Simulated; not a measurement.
## Run report: SiNH$_{6}$F$_{3}$, geometry relaxation (part 1 of 2)

- system: SiNH$_{6}$F$_{3}$
- method: RKS B3LYP-D4/def2-SVP

The input holds or restrains some coordinates. It belongs to a series of runs on one base structure; here: pulled along the bonds that form and break, towards end B. Figures and captions count atoms from 1; the log counts them from 0 in places.

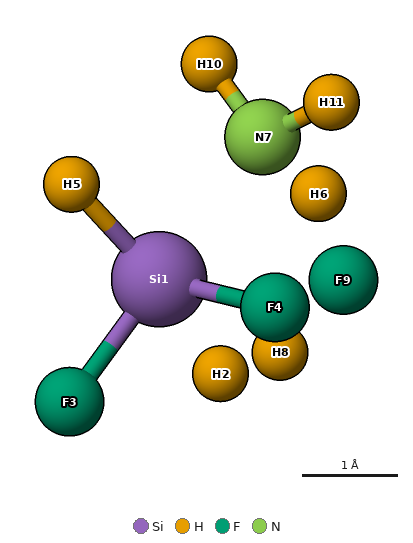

Figure 1. The input geometry (ball-and-stick view, seen at a tilt; atoms are numbered from 1 in the order of the input). Bond lengths as drawn: F–Si 1.60 to 1.62 Å, H–N 1.01 Å and H–Si 1.45 Å.

Key numbers

| quantity | value |
| --- | --- |
| outcome | converged under the restraints of the input |
| total energy | −17610.0944 eV |
| mean-field energy | −17609.8078 eV |
| largest force (length of the vector) at the end, held atoms and coordinates included | 2.433 eV/Å |
| hardware | 2 threads of Arm Neoverse V2, 24 GiB of memory available, shared host |
| wall time | 52 s (CPU time 1.7 min) |
| peak memory | 0.22 GiB |

The input
```yaml
crystal:
  periodic: [false, false, false]
  atoms:
    - { symbol: Si, position_ang: [-0.7512, 0.884, -0.3739] }
    - { symbol: H, position_ang: [-0.8044, -0.9267, -0.8478] }
    - { symbol: F, position_ang: [-1.8847, 1.0383, -1.5147] }
    - { symbol: F, position_ang: [-1.6349, 0.7547, 0.9488] }
    - { symbol: H, position_ang: [-0.1398, 2.1845, -0.5438] }
    - { symbol: H, position_ang: [1.0393, -1.143, 0.4191] }
    - { symbol: "N", position_ang: [0.9895, 0.1765, 0.6139] }
    - { symbol: H, position_ang: [-0.2599, -1.6923, -0.5677] }
    - { symbol: F, position_ang: [0.691, -2.2078, -0.0291] }
    - { symbol: H, position_ang: [1.8514, 0.5905, 0.2894] }
    - { symbol: H, position_ang: [0.9037, 0.3413, 1.6057] }
basis:
  gaussian: { orbitals: def2-SVP }
hamiltonian:
  xc: b3lyp
  dispersion: d4
relax:
  f_tol: 0.15
  max_steps: 25
  restrain:
    - { distance: [0, 6], at: 1.82, k: 30.0 }
    - { distance: [5, 8], at: 0.88, k: 30.0 }
    - { distance: [7, 1], at: 0.62, k: 30.0 }
    - { distance: [0, 1], at: 2.72, k: 30.0 }
    - { distance: [5, 6], at: 2.32, k: 30.0 }
    - { distance: [7, 8], at: 2.18, k: 30.0 }
```

Launch command:
```bash
dft run input.yaml --threads 2 --pin off --max-ram 3072MiB --backend cpu --events-out ev --progress --plain --runs-dir out
```

The program's output
```
The last accepted step is kept in [file] (removed where the run ends without a failure and the disk answers)
Engine: dft, aarch64-unknown-linux-gnu
Functional definition: B3LYP
  parameter a0 = 0.2
  parameter ax = 0.72
  parameter ac = 0.81
  exchange = (1 - a0 - ax)*slater_x + ax*b88_x + a0*exact_x
  correlation = (1 - ac)*vwn_rpa_c + ac*lyp_c
1080 factors; integrals over basis functions are off by at most 4.0e-4 eV
mean field evaluation 1: about -17600.4252 eV, gradient 6.6e1 eV
mean field evaluation 2: about -17589.7912 eV, gradient 9.9e1 eV
mean field evaluation 4: about -17607.8769 eV, gradient 4.7e0 eV
mean field evaluation 8: about -17607.9244 eV, gradient 5.7e-2 eV
mean field -17607.92439970 eV, -647.0792866090 hartree, gradient 3.6e-5 eV, S^2 0.000000; 0 other end points of the search recorded, 0 dependent functions left out
the calculation of the forces begins
reference -17607.92463013 eV, -647.0792950773 hartree; 27, 27 occupied and 77, 77 virtual orbitals, 1080 factors
relax step   1: F+E_penalty+E_count = -17608.22035166 eV  Δ(F+E_penalty+E_count) = +0.000e0 eV  max|allowed force component| = 2.171e0 eV/Å  E_restraint = 44.42263806 eV  max|allowed force component, restraints' pulls added| = 3.589e1 eV/Å  Δτ_max = 0.0000 Å  (25 SCF iters, accepted)
  distance Si 0 - N 6 = 2.1228 Å
  distance H 5 - F 8 = 1.2066 Å
  distance H 7 - H 1 = 0.9803 Å
  distance Si 0 - H 1 = 1.8724 Å
  distance H 5 - N 6 = 1.3347 Å
  distance H 7 - F 8 = 1.2083 Å
these checks for a lower state are left out or cut short: starts, cluster_reference, orbital_swaps, neighbouring_geometries, increment
1080 factors; integrals over basis functions are off by at most 6.2e-4 eV
mean field evaluation 16: about -17605.4048 eV, gradient 2.2e1 eV
mean field -17607.63474530 eV, -647.0686420064 hartree, gradient 7.6e-6 eV, S^2 0.000000; 0 other end points of the search recorded, 0 dependent functions left out
[... from here on the field's lines of each further geometry are left out, up to the last ...]
relax step   2: F+E_penalty+E_count = -17607.92337679 eV  Δ(F+E_penalty+E_count) = +2.970e-1 eV  max|allowed force component| = 2.309e0 eV/Å  E_restraint = 18.71217760 eV  max|allowed force component, restraints' pulls added| = 2.557e1 eV/Å  Δτ_max = 0.1946 Å  (34 SCF iters, accepted)
relax step   3: F+E_penalty+E_count = -17607.61918460 eV  Δ(F+E_penalty+E_count) = +3.042e-1 eV  max|allowed force component| = 6.085e0 eV/Å  E_restraint = 4.72968295 eV  max|allowed force component, restraints' pulls added| = 9.295e0 eV/Å  Δτ_max = 0.1946 Å  (30 SCF iters, accepted)
relax step   4: F+E_penalty+E_count = -17608.55587648 eV  Δ(F+E_penalty+E_count) = -9.367e-1 eV  max|allowed force component| = 3.182e0 eV/Å  E_restraint = 0.52547447 eV  max|allowed force component, restraints' pulls added| = 2.880e0 eV/Å  Δτ_max = 0.1951 Å  (28 SCF iters, accepted)
relax step   5: F+E_penalty+E_count = -17609.27166531 eV  Δ(F+E_penalty+E_count) = -7.158e-1 eV  max|allowed force component| = 1.403e0 eV/Å  E_restraint = 0.28553492 eV  max|allowed force component, restraints' pulls added| = 2.308e0 eV/Å  Δτ_max = 0.1945 Å  (28 SCF iters, accepted)
relax step   6: F+E_penalty+E_count = -17609.55458749 eV  Δ(F+E_penalty+E_count) = -2.829e-1 eV  max|allowed force component| = 1.122e0 eV/Å  E_restraint = 0.24703097 eV  max|allowed force component, restraints' pulls added| = 1.712e0 eV/Å  Δτ_max = 0.2000 Å  (27 SCF iters, accepted)
relax step   7: F+E_penalty+E_count = -17609.83195192 eV  Δ(F+E_penalty+E_count) = -2.774e-1 eV  max|allowed force component| = 1.264e0 eV/Å  E_restraint = 0.26069930 eV  max|allowed force component, restraints' pulls added| = 2.204e0 eV/Å  Δτ_max = 0.1943 Å  (27 SCF iters, accepted)
relax step   8: F+E_penalty+E_count = -17609.93939871 eV  Δ(F+E_penalty+E_count) = -1.074e-1 eV  max|allowed force component| = 1.220e0 eV/Å  E_restraint = 0.20166516 eV  max|allowed force component, restraints' pulls added| = 8.574e-1 eV/Å  Δτ_max = 0.2000 Å  (27 SCF iters, accepted)
relax step   9: F+E_penalty+E_count = -17609.98925930 eV  Δ(F+E_penalty+E_count) = -4.986e-2 eV  max|allowed force component| = 1.635e0 eV/Å  E_restraint = 0.16376902 eV  max|allowed force component, restraints' pulls added| = 4.178e-1 eV/Å  Δτ_max = 0.1996 Å  (27 SCF iters, accepted)
relax step  10: F+E_penalty+E_count = -17610.02054933 eV  Δ(F+E_penalty+E_count) = -3.129e-2 eV  max|allowed force component| = 1.592e0 eV/Å  E_restraint = 0.15813998 eV  max|allowed force component, restraints' pulls added| = 1.894e-1 eV/Å  Δτ_max = 0.2000 Å  (26 SCF iters, accepted)
relax step  11: F+E_penalty+E_count = -17610.03274790 eV  Δ(F+E_penalty+E_count) = -1.220e-2 eV  max|allowed force component| = 1.691e0 eV/Å  E_restraint = 0.15559255 eV  max|allowed force component, restraints' pulls added| = 2.002e-1 eV/Å  Δτ_max = 0.2000 Å  (26 SCF iters, accepted)
relax step  12: F+E_penalty+E_count = -17610.03833801 eV  Δ(F+E_penalty+E_count) = -5.590e-3 eV  max|allowed force component| = 1.653e0 eV/Å  E_restraint = 0.19804686 eV  max|allowed force component, restraints' pulls added| = 1.915e0 eV/Å  Δτ_max = 0.1951 Å  (27 SCF iters, rejected (line search))
relax step  13: F+E_penalty+E_count = -17610.04520455 eV  Δ(F+E_penalty+E_count) = -1.246e-2 eV  max|allowed force component| = 1.766e0 eV/Å  E_restraint = 0.15492450 eV  max|allowed force component, restraints' pulls added| = 9.067e-2 eV/Å  Δτ_max = 0.0972 Å  (24 SCF iters, accepted)
relax step  14: F+E_penalty+E_count = -17610.06571820 eV  Δ(F+E_penalty+E_count) = -2.051e-2 eV  max|allowed force component| = 1.703e0 eV/Å  E_restraint = 0.17148019 eV  max|allowed force component, restraints' pulls added| = 3.841e-1 eV/Å  Δτ_max = 0.0979 Å  (23 SCF iters, accepted)
relax step  15: F+E_penalty+E_count = -17610.06420543 eV  Δ(F+E_penalty+E_count) = +1.513e-3 eV  max|allowed force component| = 1.892e0 eV/Å  E_restraint = 0.15635678 eV  max|allowed force component, restraints' pulls added| = 8.157e-2 eV/Å  Δτ_max = 0.1500 Å  (27 SCF iters, accepted)
relax step  16: F+E_penalty+E_count = -17610.12423353 eV  Δ(F+E_penalty+E_count) = -6.003e-2 eV  max|allowed force component| = 1.155e0 eV/Å  E_restraint = 0.25345025 eV  max|allowed force component, restraints' pulls added| = 1.917e0 eV/Å  Δτ_max = 0.1933 Å  (27 SCF iters, rejected (line search))
relax step  17: F+E_penalty+E_count = -17610.09616946 eV  Δ(F+E_penalty+E_count) = -3.196e-2 eV  max|allowed force component| = 1.426e0 eV/Å  E_restraint = 0.19167123 eV  max|allowed force component, restraints' pulls added| = 9.217e-1 eV/Å  Δτ_max = 0.0935 Å  (23 SCF iters, rejected (line search))
relax step  18: F+E_penalty+E_count = -17610.07359182 eV  Δ(F+E_penalty+E_count) = -9.386e-3 eV  max|allowed force component| = 1.810e0 eV/Å  E_restraint = 0.16116977 eV  max|allowed force component, restraints' pulls added| = 1.996e-1 eV/Å  Δτ_max = 0.0456 Å  (23 SCF iters, accepted)
relax step  19: F+E_penalty+E_count = -17610.08861749 eV  Δ(F+E_penalty+E_count) = -1.503e-2 eV  max|allowed force component| = 1.733e0 eV/Å  E_restraint = 0.17053684 eV  max|allowed force component, restraints' pulls added| = 4.465e-1 eV/Å  Δτ_max = 0.0979 Å  (27 SCF iters, accepted)
relax step  20: F+E_penalty+E_count = -17610.10972768 eV  Δ(F+E_penalty+E_count) = -2.111e-2 eV  max|allowed force component| = 1.289e0 eV/Å  E_restraint = 0.20025753 eV  max|allowed force component, restraints' pulls added| = 9.248e-1 eV/Å  Δτ_max = 0.1287 Å  (25 SCF iters, rejected (line search))
relax step  21: F+E_penalty+E_count = -17610.08735731 eV  Δ(F+E_penalty+E_count) = +1.260e-3 eV  max|allowed force component| = 1.854e0 eV/Å  E_restraint = 0.16223762 eV  max|allowed force component, restraints' pulls added| = 2.247e-1 eV/Å  Δτ_max = 0.0644 Å  (27 SCF iters, accepted)
relax step  22: F+E_penalty+E_count = -17610.08826787 eV  Δ(F+E_penalty+E_count) = -9.106e-4 eV  max|allowed force component| = 1.907e0 eV/Å  E_restraint = 0.15804426 eV  max|allowed force component, restraints' pulls added| = 1.106e-1 eV/Å  Δτ_max = 0.0750 Å  (27 SCF iters, accepted)
relax step  23: F+E_penalty+E_count = -17610.09725186 eV  Δ(F+E_penalty+E_count) = -8.984e-3 eV  max|allowed force component| = 1.808e0 eV/Å  E_restraint = 0.16449952 eV  max|allowed force component, restraints' pulls added| = 2.446e-1 eV/Å  Δτ_max = 0.1076 Å  (24 SCF iters, accepted)
relax step  24: F+E_penalty+E_count = -17610.10640088 eV  Δ(F+E_penalty+E_count) = -9.149e-3 eV  max|allowed force component| = 1.648e0 eV/Å  E_restraint = 0.17279579 eV  max|allowed force component, restraints' pulls added| = 3.671e-1 eV/Å  Δτ_max = 0.0742 Å  (24 SCF iters, accepted)
the calculation of the forces begins
reference -17609.80775390 eV, -647.1484985994 hartree; 27, 27 occupied and 77, 77 virtual orbitals, 1080 factors
relax step  25: F+E_penalty+E_count = -17610.09414559 eV  Δ(F+E_penalty+E_count) = +1.226e-2 eV  max|allowed force component| = 1.904e0 eV/Å  E_restraint = 0.15647818 eV  max|allowed force component, restraints' pulls added| = 5.229e-2 eV/Å  Δτ_max = 0.0455 Å  (24 SCF iters, accepted)
```

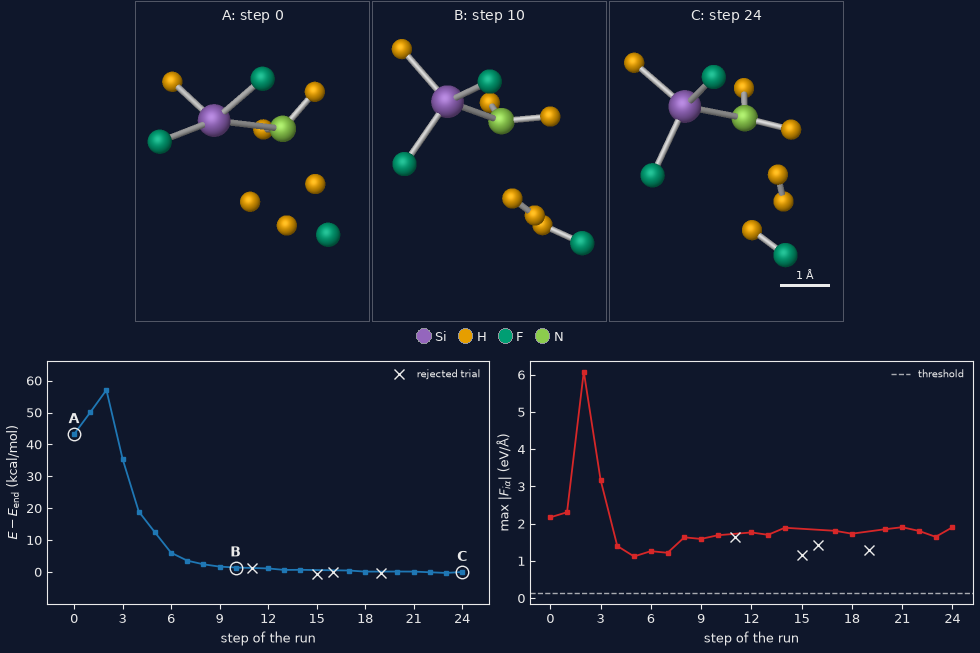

Figure 2. Frames of the restrained relaxation (ball-and-stick view, seen at a tilt) above the curves, on which the letters mark them (the first geometry is step 0 here and step 1 in the log).
